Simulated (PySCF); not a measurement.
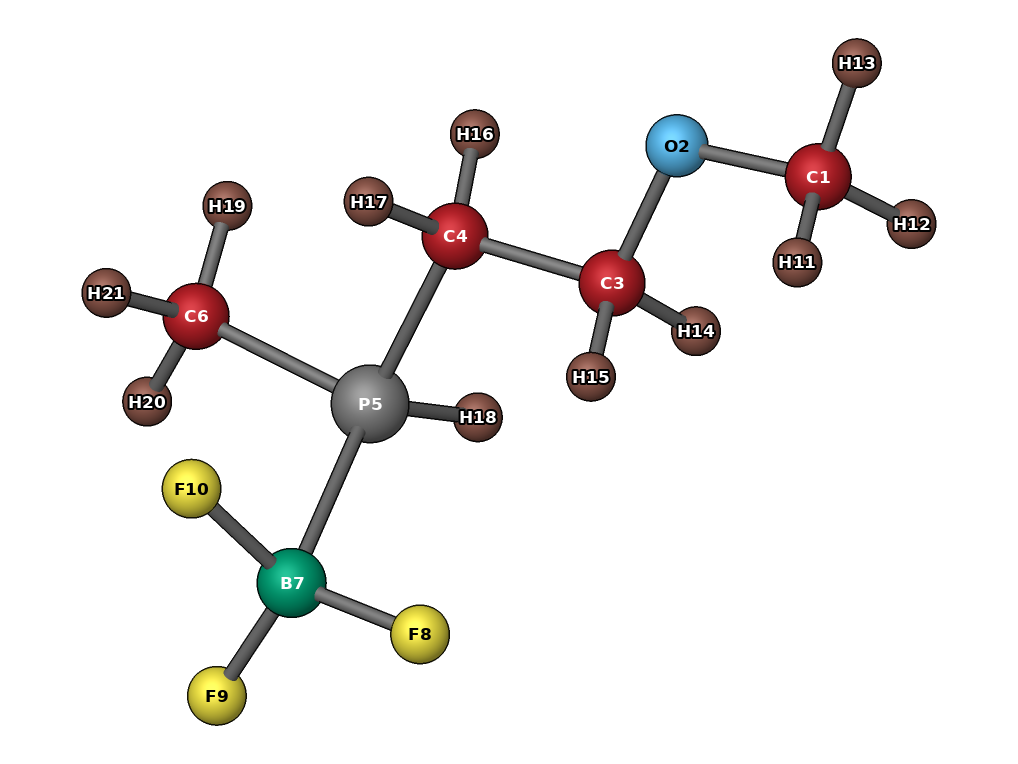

The questions are on isotropic NMR shieldings of the H atoms. Computed geometry: GFN2-xTB optimisation. No frequency run is at hand to confirm it as a minimum. Method: GIAO PBE0/pcSseg-1 NMR shielding, non-relativistic, gas phase (PySCF 2.14.0).

> Which H atom is the most shielded (lowest chemical shift)?

H19 (30.48 ppm).

> Which H atom is the least shielded (highest chemical shift)?

H18 (27.68 ppm).

> How wide is the range of H shifts?

2.80 ppm.

List the isotropic NMR shieldings of the H atoms.

```tsv
atom	σ (ppm)
H11	28.25
H12	28.37
H13	27.77
H14	28.53
H15	27.78
H16	29.77
H17	29.44
H18	27.68
H19	30.48
H20	30.29
H21	30.06
```

The geometry is semi-empirical. Around B, P such bond lengths and angles can be off by a tenth of an ångström or more and by several degrees, and values that hang on the shape move with them.

The PBE0/pcSseg-1 NMR shielding run behind this (21 atoms in its input) needed 2.7 min (wall time) on one thread (processor not recorded).
